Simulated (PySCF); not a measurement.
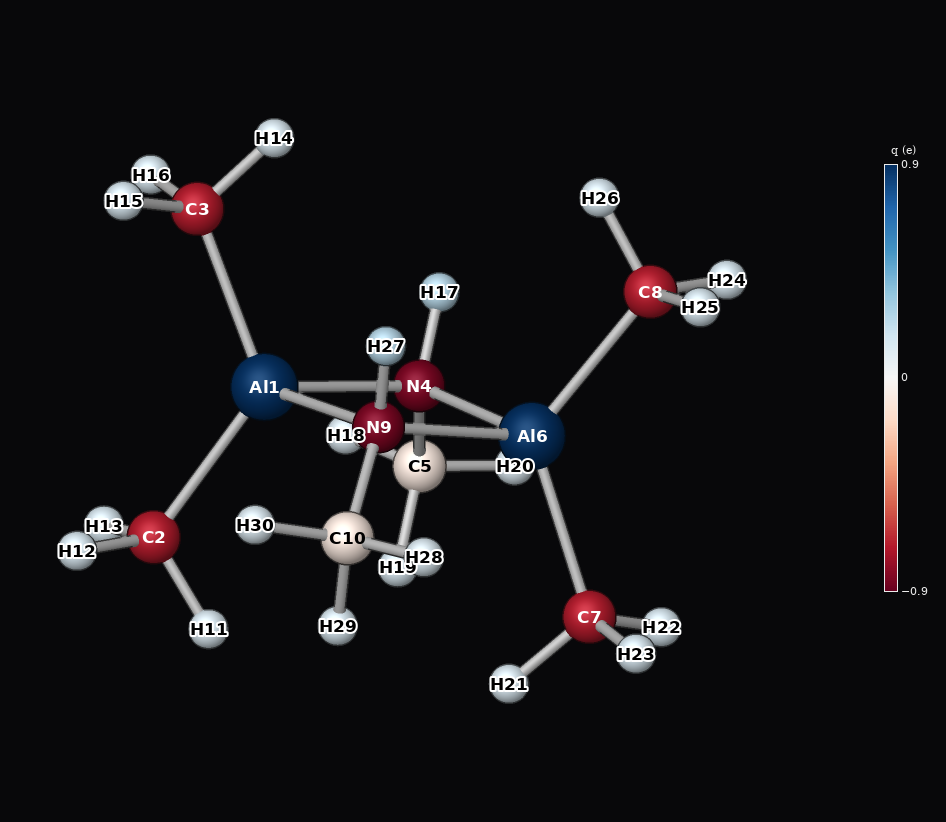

Atoms are coloured by their Mulliken charges. Computed geometry: PBE0-D3(BJ)/def2-SVP optimisation. No frequency run is at hand to confirm it as a minimum. Method: PBE0/pcSseg-1 (pcSseg-2 on Al), gas phase (PySCF 2.14.0).

List the Mulliken charges.

```tsv
atom	value (e)
Al1	0.90
C2	−0.70
C3	−0.71
N4	−0.85
C5	−0.09
Al6	0.90
C7	−0.70
C8	−0.71
N9	−0.85
C10	−0.09
H11	0.13
H12	0.14
H13	0.14
H14	0.13
H15	0.14
H16	0.14
H17	0.25
H18	0.12
H19	0.14
H20	0.12
H21	0.13
H22	0.14
H23	0.14
H24	0.14
H25	0.14
H26	0.13
H27	0.25
H28	0.12
H29	0.14
H30	0.12
```

Mulliken values depend strongly on the basis set and can even reverse the polarity of a bond.

Timing: the PBE0/pcSseg-1 Al:pcSseg-2 NMR shielding run behind this (30 atoms in its input) took 89 s of wall time on 2 threads of AMD EPYC 7R43, with a peak memory of 2.4 GiB. The host was shared with other jobs.
